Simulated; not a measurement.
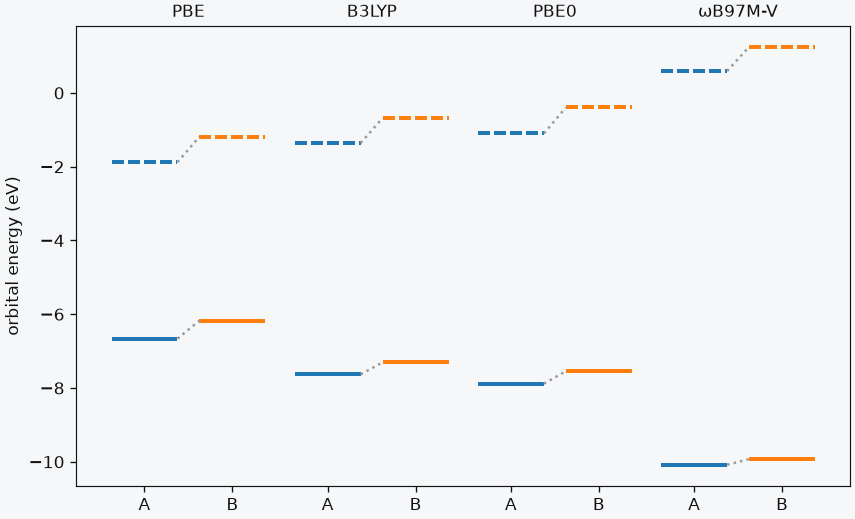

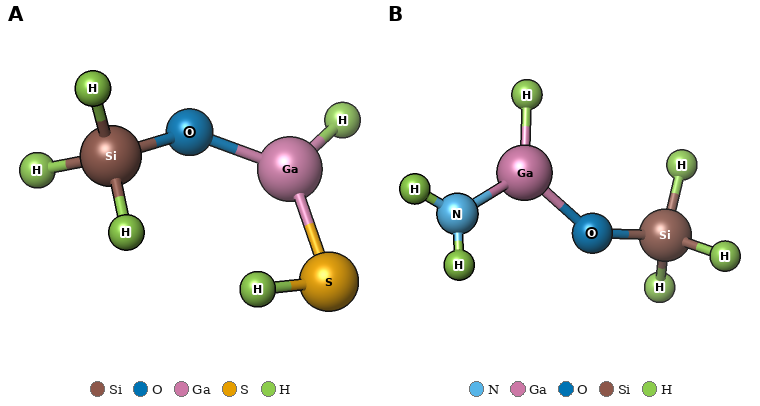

One change: A, GaSiH₅SO (SMILES [SiH3][O][GaH][SH]), becomes B, GaSiNH₆O (SMILES [NH2][GaH][O][SiH3]). SH on Ga is replaced by NH₂. HOMO (solid) and LUMO (dashed) computed in def2-TZVPP at PBE0-D4/def2-TZVP geometries, both minima by their frequencies, gas phase. Empty levels above zero depend strongly on the basis.

**What does the change do to HOMO and LUMO?**

PBE: the HOMO rises by 0.49 eV, the LUMO rises by 0.69 eV, and the separation goes from 4.78 to 4.99 eV. B3LYP: the HOMO rises by 0.33 eV, the LUMO rises by 0.68 eV, and the separation goes from 6.27 to 6.63 eV. PBE0: the HOMO rises by 0.34 eV, the LUMO rises by 0.70 eV, and the separation goes from 6.79 to 7.15 eV. ωB97M-V: the HOMO rises by 0.16 eV, the LUMO rises by 0.66 eV, and the separation goes from 10.67 to 11.18 eV.

**Do the functionals agree on the effect?**

They agree on the direction for both levels; the HOMO shift lies between 0.16 and 0.49 eV and the LUMO shift between 0.66 and 0.70 eV, while the separations themselves differ by up to 6.2 eV between functionals.

Note: one conformer of each flexible molecule.
